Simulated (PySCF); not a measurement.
# C₅H₃FOS (SMILES O=C(F)c1cccs1): what the fields show

```yaml
atoms:
  - { symbol: O, position_ang: [2.7282, 1.3459, -0.5278] }
  - { symbol: C, position_ang: [2.0909, 0.3536, -0.3931] }
  - { symbol: F, position_ang: [2.6658, -0.8565, -0.4766] }
  - { symbol: C, position_ang: [0.6620, 0.2412, -0.1293] }
  - { symbol: C, position_ang: [-0.1008, -0.8995, 0.0153] }
  - { symbol: C, position_ang: [-1.4613, -0.6058, 0.2636] }
  - { symbol: C, position_ang: [-1.6991, 0.7492, 0.3029] }
  - { symbol: S, position_ang: [-0.2870, 1.6719, 0.0401] }
  - { symbol: H, position_ang: [0.3224, -1.9013, -0.0586] }
  - { symbol: H, position_ang: [-2.2380, -1.3571, 0.4091] }
  - { symbol: H, position_ang: [-2.6504, 1.2518, 0.4768] }
```

Geometry: PBE0-D3(BJ)/def2-SVP.

Computed with wB97X-D/def2-SVPD, SCF density, gas phase in PySCF 2.14.0.

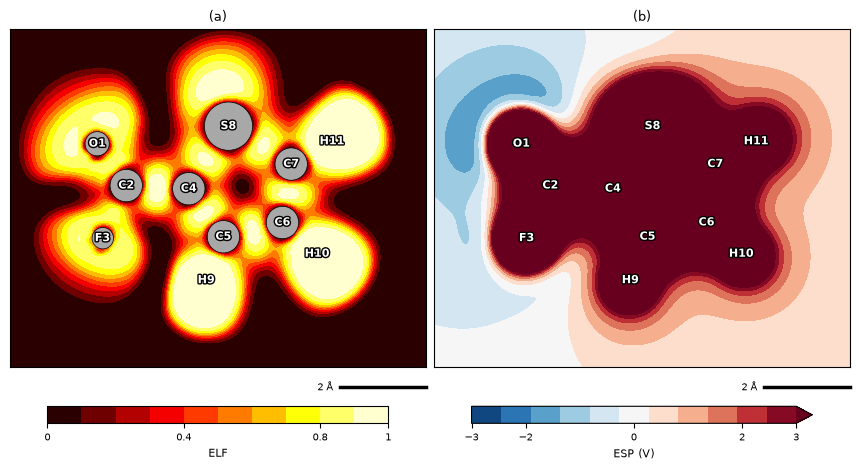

Figure 1. (a) ELF; (b) electrostatic potential on the molecular plane. Grey discs cover the atomic cores in the ELF map.

### Describe what can be read from this map.

The plane passes through O, C, F, S and H nuclei.
C–O (1.19 Å): the ELF peaks at about 0.85 between the atoms: a short, multiple covalent bond.
C–F (1.34 Å): the ELF peaks at about 0.85 between the atoms (a shared but strongly polarised pair).
C–C (1.38 Å): the ELF peaks at about 0.95 between the atoms; a covalent bond.
C–S (1.71 Å): the ELF peaks at about 0.90 between the atoms; a covalent bond.
C–H (1.09 Å): the ELF climbs to about 1 towards the hydrogen, as it does in any bond to H (a covalent bond by its length).
The ELF also peaks beside F3, O1 and S8, away from the bonds: lone-pair regions.
In this plane, outside the dense part of the molecule, the potential is most negative (−1.8 V) near O1.

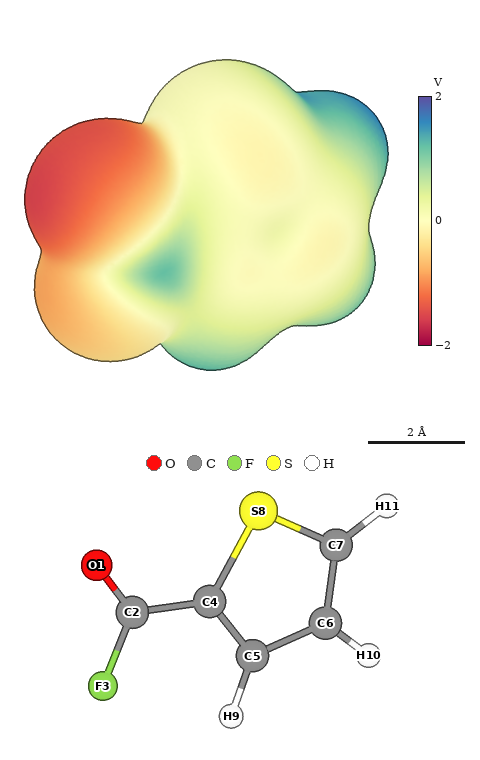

Figure 2. The electrostatic potential painted on the density surface at 0.002 e/bohr³, seen at a tilt; the colour scale runs from red (negative) to blue (positive). The bare structure is drawn below in the same view.

### Describe the electrostatic potential map.

The most negative region (about −1.5 V, or −35 kcal/mol for a unit charge) lies over O1, the most positive (about +1.6 V, or +37 kcal/mol for a unit charge) over H11. O1 is a likely acceptor of a hydrogen bond.

### What dipole moment does the calculation give?

Its dipole moment is 4.33 D.

The TDDFT wB97X-D/def2-SVPD run behind this (11 atoms in its input) took 2.3 min of wall time on one thread of Arm Neoverse V1, with a peak memory of 1.1 GiB. The host was shared, so the time is rough.
